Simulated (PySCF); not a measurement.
```yaml
atoms:
  - { symbol: C, position_ang: [2.3081, -0.1140, 0.1097] }
  - { symbol: C, position_ang: [0.8851, -0.0906, -0.3762] }
  - { symbol: C, position_ang: [0.4226, 1.3619, -0.4333] }
  - { symbol: O, position_ang: [-0.8972, 1.3562, -0.9452] }
  - { symbol: C, position_ang: [-1.9395, 1.0168, -0.1504] }
  - { symbol: C, position_ang: [-1.9177, -0.4818, 0.1468] }
  - { symbol: F, position_ang: [-2.3267, -1.2003, -0.9879] }
  - { symbol: Si, position_ang: [-0.2482, -1.3309, 0.7315] }
  - { symbol: H, position_ang: [3.0237, -0.6148, -0.5011] }
  - { symbol: H, position_ang: [2.5935, 0.9395, 0.0087] }
  - { symbol: H, position_ang: [2.3396, -0.3295, 1.1417] }
  - { symbol: H, position_ang: [0.7982, -0.5623, -1.3752] }
  - { symbol: H, position_ang: [1.0110, 1.7987, -1.2376] }
  - { symbol: H, position_ang: [0.4975, 1.8487, 0.5375] }
  - { symbol: H, position_ang: [-1.7648, 1.5330, 0.9164] }
  - { symbol: H, position_ang: [-2.9147, 1.1700, -0.6750] }
  - { symbol: H, position_ang: [-2.7109, -0.6209, 0.8587] }
  - { symbol: H, position_ang: [0.0237, -1.1588, 2.2172] }
  - { symbol: H, position_ang: [-0.1327, -2.7081, 0.3546] }
```

Geometry: GFN2-xTB, MD frame at 250 fs, 400 K.

Method: PBE0/pcSseg-1, SCF density, gas phase, non-relativistic (PySCF 2.14.0).

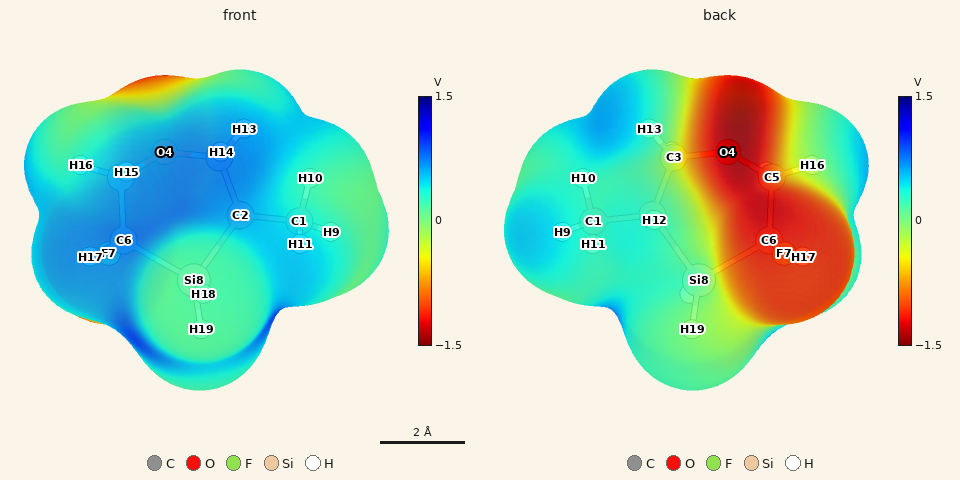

C$_{5}$H$_{11}$FOSi. The electrostatic potential painted on the density surface at 0.001 e/bohr³, seen from the front and from behind; red is negative and blue positive.

> Describe the electrostatic potential map.

The most negative region (about −1.4 V) lies over O4, the most positive (about +0.9 V) over Si8. O4 is a likely acceptor of a hydrogen bond.

> What dipole moment does the calculation give?

Its dipole moment is 2.33 D.

Time and hardware: the PBE0/pcSseg-1 NMR shielding run behind this (19 atoms in its input) took 94 s of wall time on one thread (processor not recorded).
